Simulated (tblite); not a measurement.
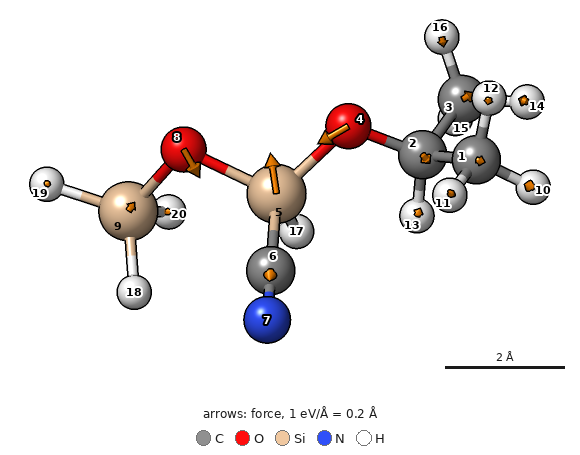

Starting geometry of C4H11NO2Si2 with the computed forces as orange arrows. The picture is a ball-and-stick view, seen from a free direction.

The calculation used GFN2-xTB geometry optimisation, gas phase (tblite 0.8.0). 

Q: Is this structure relaxed? If not, where do the atoms go?

A: It isn't relaxed: the largest force vector, on Si5, is 3.61 eV/Å. The final displacements have little in common with the starting forces (cosine between the two patterns 0.19). The energy falls by 33.6 kcal/mol in 114 geometry steps. H19 moves most after the best rigid fit: 1.64 Å. By element the largest moves are H 1.64 Å, O 1.27 Å, Si 0.97 Å, N 0.56 Å, C 0.45 Å. Among the contacts that change: Si5–Si9 2.758 → 3.197 Å, Si5–O8 1.739 → 1.602 Å, O4–Si5 1.707 → 1.604 Å, O8–Si9 1.715 → 1.621 Å. Bond angles that change, for instance: Si5–O8–Si9 106.0° → 165.5°, C2–O4–Si5 110.7° → 131.5°, O4–Si5–O8 111.7° → 104.5°. Among other motions, groups turn about C2–O4 by about 40°, C2–C3 by about 35°, O4–Si5 by about 20°. Cost: 2.9 s on 1 thread of AMD EPYC, on a shared host.
